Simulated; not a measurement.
# Single-point calculation of KF$_{5}$

The run: single-point calculation of KF$_{5}$ (P6/mmm, 6 atoms in the cell). Method and program: DFT PBE, scalar-relativistic, plane waves, PAW, no spin polarisation.

The structure was built on a prototype by a generator; it need not be a known phase. It belongs to a series of runs on one base structure; here: CaCu5 type (P6/mmm, No. 191). Figures and captions count atoms from 1; the log counts them from 0 in places.

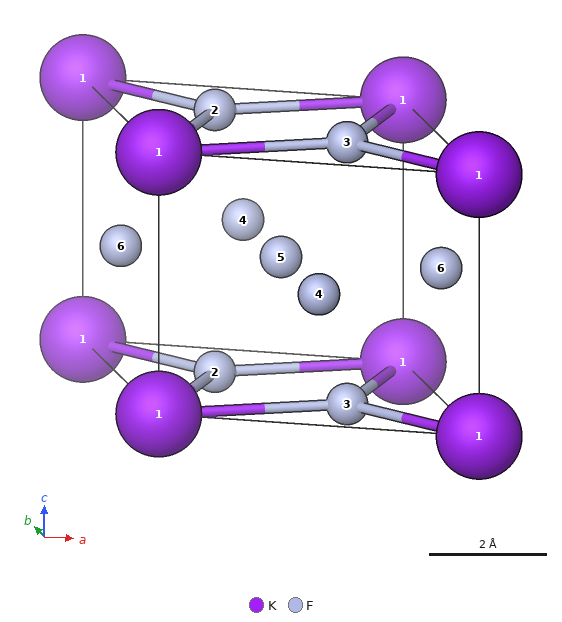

The structure (ball-and-stick view of the cell of the calculation, seen slightly off an axis; atoms are numbered from 1 in the order of the input).

## Input
```yaml
crystal:
  lattice:
    - [5.7530865398, 0.0, 0.0]
    - [-2.8765432699, 4.9823190936, 0.0]
    - [0.0, 0.0, 4.6205891894]
  atoms:
    - { symbol: K, position: [0.0, 0.0, 0.0] }
    - { symbol: F, position: [0.3333333333, 0.6666666667, 0.0] }
    - { symbol: F, position: [0.6666666667, 0.3333333333, 0.0] }
    - { symbol: F, position: [0.5, 0.0, 0.5] }
    - { symbol: F, position: [0.5, 0.5, 0.5] }
    - { symbol: F, position: [0.0, 0.5, 0.5] }
basis:
  ecutwfc: 420
kpoints:
  mp_grid: { grid: [6, 6, 4] }
hamiltonian:
  xc: pbe
scf:
  occupations: { method: gaussian, width: 0.1 }
  lower_state_search: "off"
output:
  forces: true
  stress: true
  eigenvalues: true
```

Hardware: 1 thread of Intel Xeon @ 2.50GHz (Skylake/Cascade Lake), 192 GiB of memory available, shared host.

Command:
```bash
dft run input.yaml --threads 1 --pin off --max-ram 2560MiB --backend cpu --events-out ev --progress --plain --runs-dir out
```

## Log
```
Engine: dft, x86_64-unknown-linux-gnu
Pseudopotentials: kind: paw
Pseudopotential: K, paw, valence charge 9, recommended cutoff 420 eV (normal), K.paw
Pseudopotential: F, paw, valence charge 7, recommended cutoff 420 eV (normal), F.paw
Functional definition: PBE
  parameter kappa = 0.804
  parameter beta = 0.06672455060314922
  exchange = pbe_x(kappa = kappa, mu = beta*pi^2/3)
  correlation = pbe_c(beta = beta)
Crystal: 6 atoms, lattice volume = 132.443 Å³
Basis set: ecut = 420 eV, 2619 PW (Γ), exchange–correlation on 80×80×64 points (8 copies of the dense FFT grid, shifted against one another)
Bands: 28, of which v1, the nominal top of the filled ones, is band 22 counted from 1 (21 counted from 0)
Symmetry: 24 space group operations
Space group: P6/mmm (ITA 191), of the structure as read, at distance tolerance 5.1e-5 Å
k-points: 21 of 144
Non-local potential: K, projectors of the file, l = 0: 3, l = 1: 2, l = 2: 2
Non-local potential: F, projectors of the file, l = 0: 2, l = 1: 2, l = 2: 1
PAW form: soft (Blöchl's): semilocal exchange-correlation on the pseudo side does not see the compensation charge
PAW one-centre angular grid: K, 110 points (default); XC on 64 Gauss nodes
PAW one-centre angular grid: F, 110 points (default); XC on 64 Gauss nodes
Initial density: superposition of atomic densities (neutral atoms: chi_scale 0, normalization atom), corrected by the library's trained network
Initial wavefunctions: pseudopotential atomic-orbital guess
Functional: x = pbe(κ = 0.804, μ = 0.2195149727645171), c = pbe(β = 0.06672455060314922)
SCF iter   1: F=—  HF=-5566.841759 eV  |F-HF|=—  |Δ(HF+E_count)|=         —  Δρ=1.88e-2  dr2=3.88e-1  ethr=1.77e-3  ⟨swp⟩=6.2  Hψ=2361  notcnv=0
preconditioner: auto → LDOS  [metal: Δε(μ)=0.000 eV  Ē_g=13.295 eV  σ=0.100 eV  W_gap=0.00  n_scr=26 (ndim 8)  ℏωp=20.9 eV  f_vac=0.263  D(μ)=29.81/eV (n_scr^D=578)  β→1.0]
SCF iter   2: F=—  HF=-5566.833205 eV  |F-HF|=—  |Δ(HF+E_count)|=   8.55e-3  Δρ=1.81e-2  dr2=1.06e-1  ethr=8.81e-4  ⟨swp⟩=2.0  Hψ=840  notcnv=0
SCF iter   3: F=—  HF=-5566.824441 eV  |F-HF|=—  |Δ(HF+E_count)|=   8.76e-3  Δρ=6.88e-3  dr2=5.93e-2  ethr=2.41e-4  ⟨swp⟩=1.5  Hψ=599  notcnv=0
SCF iter   4: F=—  HF=-5566.825996 eV  |F-HF|=—  |Δ(HF+E_count)|=   1.55e-3  Δρ=5.87e-3  dr2=2.70e-2  ethr=1.35e-4  ⟨swp⟩=2.0  Hψ=623  notcnv=0
SCF iter   5: F=—  HF=-5566.824887 eV  |F-HF|=—  |Δ(HF+E_count)|=   1.11e-3  Δρ=2.17e-3  dr2=5.63e-3  ethr=6.14e-5  ⟨swp⟩=1.0  Hψ=588  notcnv=0
SCF iter   6: F=—  HF=-5566.825629 eV  |F-HF|=—  |Δ(HF+E_count)|=   7.42e-4  Δρ=2.30e-3  dr2=4.23e-3  ethr=1.28e-5  ⟨swp⟩=2.0  Hψ=616  notcnv=0
SCF iter   7: F=—  HF=-5566.825466 eV  |F-HF|=—  |Δ(HF+E_count)|=   1.64e-4  Δρ=6.65e-4  dr2=3.05e-4  ethr=9.62e-6  ⟨swp⟩=1.0  Hψ=588  notcnv=0
SCF iter   8: F=—  HF=-5566.825434 eV  |F-HF|=—  |Δ(HF+E_count)|=   3.20e-5  Δρ=4.87e-4  dr2=8.66e-5  ethr=6.93e-7  ⟨swp⟩=2.5  Hψ=1029  notcnv=0
SCF iter   9: F=—  HF=-5566.825660 eV  |F-HF|=—  |Δ(HF+E_count)|=   2.27e-4  Δρ=5.06e-5  dr2=2.14e-6  ethr=1.97e-7  ⟨swp⟩=1.0  Hψ=588  notcnv=0
SCF iter  10: F=-5566.825660 eV  HF=-5566.825660 eV  |F-HF|=2.01e-8  |Δ(HF+E_count)|=   4.73e-8  Δρ=5.30e-6  dr2=2.85e-8  ethr=2.27e-10  ⟨swp⟩=3.0  Hψ=2070  notcnv=0
SCF 1 converged in 10 iterations: F = -5566.825660 eV  dr2 = 2.85e-8
  greatest PAW one-centre occupation: 0.987 electrons in one spin orbital (limit 2), on the K atom at site 0 (counted from 0), in its partial waves of l = 0
```

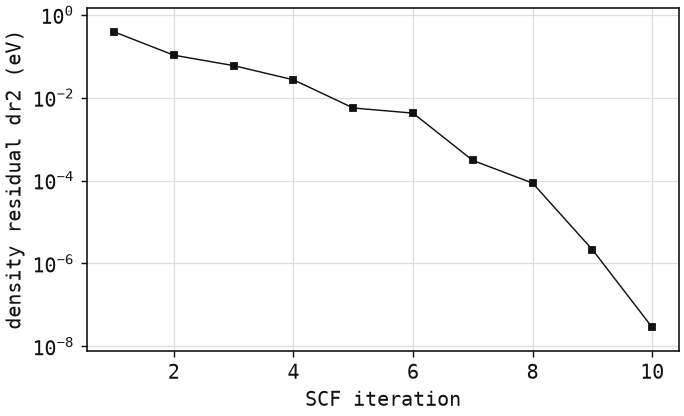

Convergence of the self-consistent field: density residual dr2 against the SCF iteration. The residual falls at every step.

```
SCF converged after 10 iterations
Free energy (F): -5566.825660 eV
Harris-Foulkes:  -5566.825660 eV  (|F-HF|=2.01e-8)
Internal energy: -5566.669600 eV  (E = F + TS)
E sigma→0 (E₀):  -5566.747630 eV
Entropy (-TS):   -0.156060 eV (-26.010 meV/atom)
Fermi energy:    -3.907298 eV
--- Per-component energies (eV) ---
  E_band       = -489.088384
  E_kinetic    = 1252.365011
  E_local      = -3979.484431  (includes V_loc(G=0)·N_el)
  E_nonlocal   = 382.455073
  E_hartree    = 1431.411220
  E_xc         = -521.478205
  E_vxc        = -658.889061  (∫ρ·V_xc dr)
  E_paw        = -1775.943255  (= ΣΔE_a)
  E_vpaw       = -348.365822  (= ΣTr[D̂ρ^β])
  E_aug_tail   = 0.010108  (compensation charges beyond the density's cutoff)
  E_ewald      = -2356.005121
  E_smearing   = -0.156060  (= −TS)
  E_closure    = 0.000000  (closes the sum)
  Σ components = -5566.825660   (vs F -5566.825660, Δ=0.00e0)
--- Forces (eV/Å), atoms counted from 1 ---
  atom   1  K      0.00000000     0.00000000     0.00000000
  atom   2  F     -0.00000000     0.00000000     0.00000000
  atom   3  F      0.00000000    -0.00000000     0.00000000
  atom   4  F      0.00000000    -0.00000000     0.00000000
  atom   5  F      0.00000000     0.00000000     0.00000000
  atom   6  F      0.00000000     0.00000000     0.00000000
  max |Σ_I F_I| component: 1.16e-18 eV/Å
--- Stress (GPa, compression-positive) ---
       -4.356681       0.000000       0.000000
       -0.000000      -4.356681       0.000000
        0.000000       0.000000      -4.450462
  P = ⅓ Tr σ = -4.3879 GPa (-43.879 kbar)
--- Band table (eV; the first three rows and the last of 21) ---
  k-point 0: bands = ["-29.9710", "-23.4459", "-23.1005", "-23.1005", "-23.0539", "-22.9910", "-13.4568", "-13.3900", "-13.3900", "-5.3869", "-5.2936", "-4.8719", "-4.8719", "-4.5294", "-4.5294", "-4.4188", "-4.3938", "-4.3938", "-4.1339", "-4.1339", "-3.9314", "-3.8245", "-3.8245", "-3.6912", "3.5410", "6.5729", "7.7021", "7.7021"]
  k-point 1: bands = ["-29.9702", "-23.3974", "-23.0998", "-23.0998", "-23.0530", "-23.0438", "-13.4732", "-13.3878", "-13.3878", "-5.5140", "-5.1781", "-4.8663", "-4.8663", "-4.8282", "-4.8282", "-4.1664", "-4.1561", "-4.1561", "-4.0434", "-4.0434", "-3.9827", "-3.9303", "-3.8582", "-3.8582", "4.1611", "6.6691", "7.6459", "7.6459"]
  k-point 2: bands = ["-29.9695", "-23.3268", "-23.1186", "-23.0991", "-23.0991", "-23.0521", "-13.4894", "-13.3857", "-13.3857", "-5.6718", "-5.0263", "-5.0263", "-4.7779", "-4.7779", "-4.7154", "-4.5226", "-4.1864", "-4.1864", "-3.9760", "-3.9292", "-3.8897", "-3.8897", "-3.8701", "-3.8701", "5.6397", "5.7176", "7.4005", "7.4005"]
  k-point 20: bands = ["-29.9692", "-23.2143", "-23.2143", "-23.0999", "-23.0862", "-23.0862", "-13.4916", "-13.3857", "-13.3857", "-5.1405", "-5.1405", "-5.0730", "-4.8657", "-4.8657", "-4.6264", "-4.2968", "-4.2968", "-4.1306", "-4.0760", "-4.0197", "-4.0197", "-3.9750", "-3.9750", "-3.8970", "6.6561", "6.7987", "6.7987", "6.8097"]
```

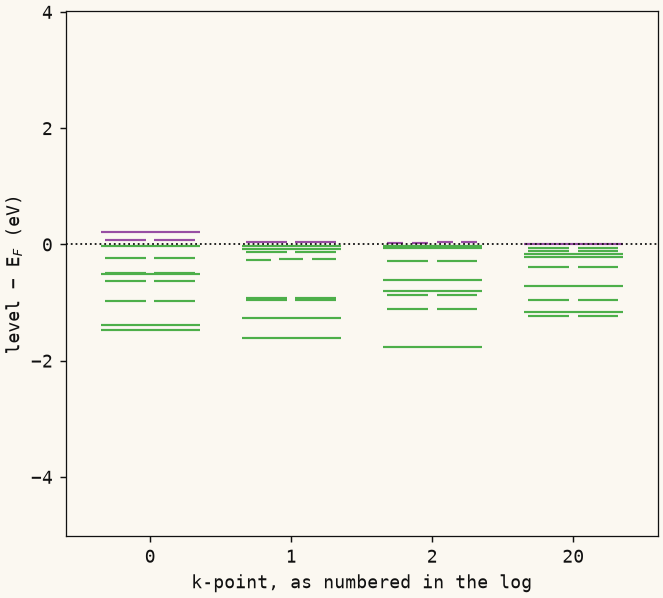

Kohn–Sham levels near the Fermi level (dotted) at the few k-points that the log prints; levels within 0.02 eV of each other stand side by side. The system is metallic on the full mesh.

## Results in brief

- outcome: converged
- space group (tolerance 0.01 Å): P6/mmm (191)
- electrons treated: 44
- free energy: −5566.8257 eV
- Fermi energy: −3.907 eV
- gap on the k-point mesh: none (metallic)
- pressure: −4.39 GPa
- largest force (length of the vector): under 0.001 eV/Å
- wall time: 7.1 s
- peak memory: 0.43 GiB
